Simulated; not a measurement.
## Molecular dynamics, with input and output: CH$_{4}$BFSi (part 3 of 3)

Continued. System: CH$_{4}$BFSi. Method: RKS revPBE-D4/cc-pVDZ. It belongs to a series of runs on one base structure; here: dynamics from the last frame of an earlier run.

Geometry of the input (Å):
```
C  0.1919  1.2012  -0.4327
Si -0.8849  -0.1952  0.4298
B  -0.0279  -1.9242  0.0168
F  0.2504  -3.1986  0.1196
H  -0.3971  2.1614  -0.2732
H  0.0480  0.9238  -1.5645
H  1.2662  1.2602  -0.1998
H  -0.4301  -0.7575  1.7511
```

### What the program printed, continued
```
md step   149: t =    74.50 fs  T =   561.4 K (target 23.1 K)  F+E_penalty+E_count = -12369.03347565 eV  E_kin = 0.435363 eV  conserved = -12368.50584375 eV  (31 SCF iters, 3 dispersion substeps)
these checks for a lower state are left out or cut short: starts, cluster_reference, orbital_swaps, neighbouring_geometries, increment
940 factors; their error is unknown
mean field -12368.52339863 eV, -454.5348512135 hartree, gradient 9.9e-6 eV, S^2 0.000000; 0 other end points of the search recorded, 0 dependent functions left out
the calculation of the forces begins
reference -12368.52343949 eV, -454.5348527150 hartree; 19, 19 occupied and 61, 61 virtual orbitals, 940 factors
940 factors; their error is unknown
mean field evaluation 1216: about -12368.5234 eV, gradient 3.7e-2 eV
mean field -12368.52339863 eV, -454.5348512135 hartree, gradient 1.1e-5 eV, S^2 0.000000; 1 other end points of the search recorded, 0 dependent functions left out
the calculation of the forces begins
reference -12368.52343949 eV, -454.5348527150 hartree; 19, 19 occupied and 61, 61 virtual orbitals, 940 factors
md step   150: t =    75.00 fs  T =   557.9 K (target 14.4 K)  F+E_penalty+E_count = -12369.03642119 eV  E_kin = 0.432657 eV  conserved = -12368.50591368 eV  (28 SCF iters, 3 dispersion substeps)
```

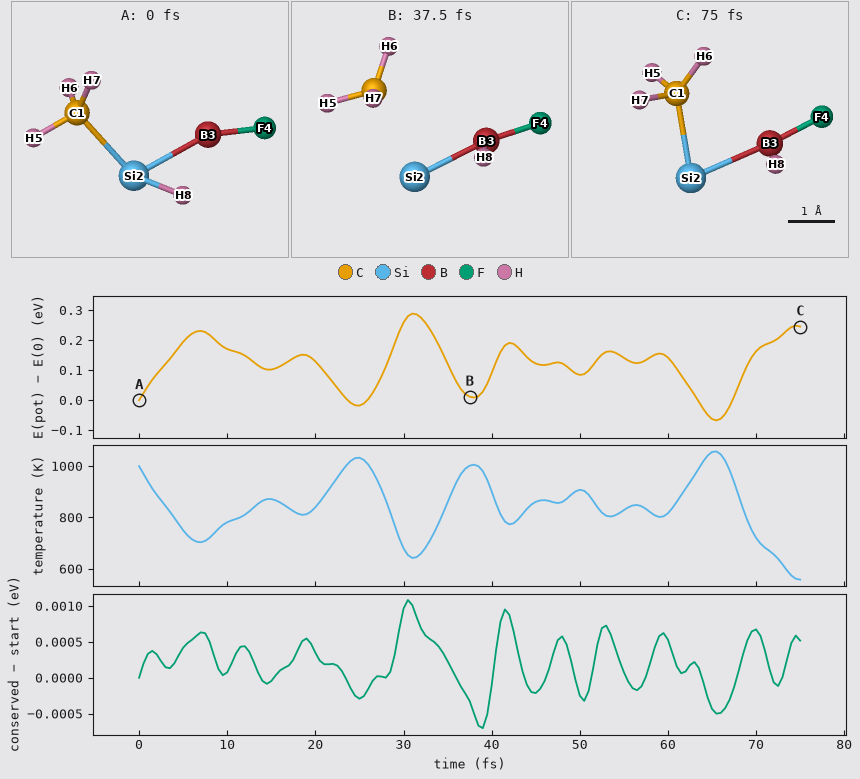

Frames of the molecular dynamics (ball-and-stick, seen at a tilt) above the curves, on which the letters mark them. The trajectory kept here has 151 frames over 75 fs. The temperature starts at 1000 K, ranges from 558 to 1057 K and averages 844 K over the second half. The potential energy ends 0.246 eV above its first value. The conserved quantity stays within 0.0018 eV. After an unweighted best fit of the last frame on the first, the root-mean-square displacement is 1.01 Å.

```
Total energy: -12369.03646205 eV, -454.5537059464 hartree
Atom 0 at     0.364526     0.528874    -0.522731 Å, force     2.240532     1.071764     0.661633 eV/Å
Atom 1 at    -1.079695    -0.050904     0.603238 Å, force     0.070279    -2.351540     0.248794 eV/Å
Atom 2 at    -0.209220    -1.797908     0.178168 Å, force    -0.072472    -0.096815     0.971636 eV/Å
Atom 3 at     0.442196    -2.933831    -0.147966 Å, force    -0.452328     0.697775    -0.164069 eV/Å
Atom 4 at     0.075509     0.713468    -1.534460 Å, force    -0.685239    -0.394967    -1.579933 eV/Å
Atom 5 at     1.484908     0.297143    -0.534665 Å, force    -1.113768    -0.323016     0.183728 eV/Å
Atom 6 at     0.355042     1.562727    -0.163826 Å, force     0.482098     0.862675     0.313652 eV/Å
Atom 7 at     0.271256    -1.338428     1.500664 Å, force    -0.469102     0.534124    -0.635440 eV/Å
Dipole moment:     0.129289     0.190041    -0.171488 e Å
```

### Trajectory as extended XYZ (Å, eV, eV/Å), 12 of the 151 frames kept, from step=0 to step=150
```
8
Properties=species:S:1:pos:R:3:forces:R:3 step=0 time_fs=0.0 energy=-12369.28199 temperature=1000.0
C     0.1919    1.2012   -0.4327   -1.2196  -0.2277  -1.3496
Si   -0.8849   -0.1952    0.4298   -0.3244  -0.5506  -1.2983
B    -0.0279   -1.9242    0.0168   -0.1081   0.4939   0.5039
F     0.2504   -3.1986    0.1196   -0.1555   0.0912  -0.2595
H    -0.3971    2.1614   -0.2732    0.8061  -0.5883  -0.0635
H     0.0480    0.9238   -1.5645    0.3289   0.5038   1.5588
H     1.2662    1.2602   -0.1998    0.0419   0.1968   0.1231
H    -0.4301   -0.7575    1.7511    0.6307   0.0809   0.7850
8
Properties=species:S:1:pos:R:3:forces:R:3 step=14 time_fs=7.0 energy=-12369.05093 temperature=703.3
C     0.1983    1.1519   -0.4074    0.8735  -2.4658  -0.3280
Si   -0.9124   -0.1671    0.4361    0.0200  -1.0197   0.8578
B    -0.0540   -1.8903    0.0109    0.4947  -1.2134   0.6176
F     0.2781   -3.1989    0.0989   -0.6308   1.7241  -0.2375
H    -0.4160    2.0076   -0.5499   -0.0462   1.6978   0.1055
H     0.1939    0.6028   -1.3555   -0.0536   0.2167  -1.0027
H     1.2834    1.0928   -0.1660   -0.4644   0.9885   0.4351
H    -0.1271   -0.6663    1.7638   -0.1934   0.0717  -0.4478
8
Properties=species:S:1:pos:R:3:forces:R:3 step=27 time_fs=13.5 energy=-12369.16638 temperature=853.5
C     0.2049    1.0567   -0.4133    0.6121   1.8559  -1.7176
Si   -0.9389   -0.1554    0.4504    0.0732  -1.2333   1.4905
B    -0.0623   -1.8960    0.0282    0.1894   0.0559   0.3806
F     0.2914   -3.1662    0.0747   -0.3583   0.6276  -0.0093
H    -0.2159    2.0991   -0.7196    0.1179  -1.4668   0.6145
H     0.3279    0.4937   -1.3719    0.4520   0.6410  -0.0686
H     1.2084    1.2706    0.0363   -0.3891  -0.3675  -0.1171
H     0.1116   -0.5746    1.6895   -0.6972  -0.1129  -0.5732
8
Properties=species:S:1:pos:R:3:forces:R:3 step=41 time_fs=20.5 energy=-12369.16878 temperature=860.6
C     0.2395    0.9889   -0.4678    1.1356   0.3024  -1.7799
Si   -0.9673   -0.1615    0.4851   -0.5016  -0.7406  -0.6034
B    -0.0678   -1.8942    0.0617   -0.9159   1.8622  -0.0370
F     0.2987   -3.1190    0.0482    0.3891  -1.0949   0.1272
H    -0.1074    1.9833   -0.7553   -1.1561   0.4176  -0.2149
H     0.6753    0.5938   -1.4598   -0.2298   0.2728   1.2935
H     1.0227    1.3211    0.2265    0.7005  -0.4791   0.1413
H     0.1417   -0.5414    1.4455    0.5783  -0.5405   1.0732
8
Properties=species:S:1:pos:R:3:forces:R:3 step=55 time_fs=27.5 energy=-12369.20291 temperature=909.4
C     0.3093    0.9609   -0.5563   -0.6575   0.5295   2.5083
Si   -0.9990   -0.1807    0.5154    0.8673  -0.2822  -0.3735
B    -0.1049   -1.8306    0.0968   -0.1293  -0.6915   0.2241
F     0.3126   -3.0893    0.0245   -0.0253   0.8272   0.0926
H    -0.3292    1.8384   -0.8021    0.5016   0.0257  -0.1196
H     1.0123    0.6964   -1.3176    0.2939  -0.7118  -1.2267
H     0.9583    1.1676    0.3501   -0.3893   0.5854  -0.6846
H     0.2786   -0.7184    1.5066   -0.4614  -0.2823  -0.4207
8
Properties=species:S:1:pos:R:3:forces:R:3 step=68 time_fs=34.0 energy=-12369.09856 temperature=778.7
C     0.3727    0.9439   -0.5964   -0.9776  -0.2348   0.6756
Si   -1.0195   -0.2023    0.5369    0.3674   0.6967  -0.3957
B    -0.1455   -1.7907    0.1368    0.7014  -1.8822   0.2284
F     0.3258   -3.0476    0.0046   -0.2338   1.1441   0.0415
H    -0.4270    1.6986   -0.9115    1.3502  -0.4242  -0.1338
H     1.1851    0.6373   -1.3257   -1.1652  -0.0429   0.2556
H     0.8731    1.2532    0.3312    0.2695   0.8050   0.0368
H     0.2911   -1.0129    1.4659   -0.3118  -0.0617  -0.7085
8
Properties=species:S:1:pos:R:3:forces:R:3 step=82 time_fs=41.0 energy=-12369.12152 temperature=812.3
C     0.4127    0.9136   -0.5859   -0.2725  -0.9406   1.1266
Si   -1.0354   -0.2144    0.5527    0.1449   1.4015  -0.7920
B    -0.1699   -1.8140    0.1831   -0.8145   0.0240  -1.3473
F     0.3371   -2.9835   -0.0174    0.6282  -1.8883  -0.6162
H    -0.2164    1.5808   -1.1426   -1.1915   0.7070  -0.6795
H     1.0807    0.4643   -1.3632    0.0874  -0.0869   0.8184
H     0.8516    1.5828    0.1891    0.5437  -0.4034  -0.2674
H     0.2225   -1.3122    1.2309    0.8743   1.1866   1.7574
8
Properties=species:S:1:pos:R:3:forces:R:3 step=95 time_fs=47.5 energy=-12369.15575 temperature=855.9
C     0.4143    0.8784   -0.5468   -1.3217   1.3529  -1.0337
Si   -1.0467   -0.2054    0.5575    0.5503   1.6316   0.0464
B    -0.2085   -1.8349    0.1975    0.5266   1.0656   0.4443
F     0.3592   -2.9583   -0.0496    0.5133  -1.8868  -0.5188
H    -0.1624    1.4624   -1.3914    0.1488  -0.9101   1.2614
H     1.0476    0.2487   -1.1754    0.7025  -0.3306   0.1054
H     0.9904    1.7543   -0.0852   -0.4591  -1.2344   0.2106
H     0.3548   -1.2318    1.4213   -0.6606   0.3119  -0.5156
8
Properties=species:S:1:pos:R:3:forces:R:3 step=109 time_fs=54.5 energy=-12369.13117 temperature=817.2
C     0.3875    0.8446   -0.5354    0.2662  -3.2067  -0.5299
Si   -1.0511   -0.1699    0.5634    0.1387   1.3060   0.6494
B    -0.2294   -1.8265    0.2181    1.3946  -0.6890  -0.4071
F     0.3925   -2.9700   -0.0944   -0.6023   0.6583   0.5216
H    -0.2005    1.1203   -1.4216    0.1289   0.2268  -0.3700
H     1.1441    0.0207   -0.8106   -0.7671   0.9497  -0.3097
H     1.0480    1.6177   -0.1877   -0.0725   1.1439   0.9874
H     0.2799   -0.9822    1.5121   -0.4865  -0.3890  -0.5418
8
Properties=species:S:1:pos:R:3:forces:R:3 step=123 time_fs=61.5 energy=-12369.19914 temperature=887.0
C     0.3656    0.7406   -0.5356    0.5829  -0.1060   1.4744
Si   -1.0536   -0.1149    0.5779   -0.8754  -0.0638  -0.3096
B    -0.2006   -1.8353    0.2227   -0.4442   0.2628  -1.0879
F     0.4141   -2.9710   -0.1275   -0.2638   0.7416   0.8364
H    -0.1435    0.8769   -1.4836    0.0330   0.5818  -0.7045
H     1.1503   -0.0115   -0.6268    0.6528  -0.0461  -0.5747
H     0.8511    1.6379   -0.0233   -0.8670  -0.5429  -0.6651
H     0.0268   -0.9060    1.3986    1.1818  -0.8276   1.0310
8
Properties=species:S:1:pos:R:3:forces:R:3 step=136 time_fs=68.0 energy=-12369.23440 temperature=887.1
C     0.3581    0.6246   -0.5160    0.0157   0.8301  -1.6441
Si   -1.0646   -0.0675    0.5900   -0.1968  -2.2319   0.0610
B    -0.1853   -1.8339    0.1943   -1.1387   1.0327   0.3844
F     0.4277   -2.9565   -0.1410    0.1098   0.2185   0.2986
H     0.0237    0.8202   -1.6133   -0.0405  -0.2332   1.4477
H     1.2920    0.0393   -0.6551    0.1837   0.5350   0.4259
H     0.4292    1.6206   -0.0133    0.9618  -0.1298  -0.4564
H     0.1146   -1.1092    1.5326    0.1050  -0.0214  -0.5171
8
Properties=species:S:1:pos:R:3:forces:R:3 step=150 time_fs=75.0 energy=-12369.03642 temperature=557.9
C     0.3645    0.5289   -0.5227    2.2405   1.0718   0.6616
Si   -1.0797   -0.0509    0.6032    0.0703  -2.3515   0.2488
B    -0.2092   -1.7979    0.1782   -0.0725  -0.0968   0.9716
F     0.4422   -2.9338   -0.1480   -0.4523   0.6978  -0.1641
H     0.0755    0.7135   -1.5345   -0.6852  -0.3950  -1.5799
H     1.4849    0.2971   -0.5347   -1.1138  -0.3230   0.1837
H     0.3550    1.5627   -0.1638    0.4821   0.8627   0.3137
H     0.2713   -1.3384    1.5007   -0.4691   0.5341  -0.6354
```

Timing: the revPBE-D4/cc-pVDZ dynamics run behind this (8 atoms in its input) took 5.2 min on one thread of Arm Neoverse V1, with a peak memory of 0.11 GiB. Launch command: `dft run input.yaml --threads 1 --pin off --max-ram 2048MiB --backend cpu --events-out ev --progress --plain --runs-dir out`. The host was shared, and the program was a development build.
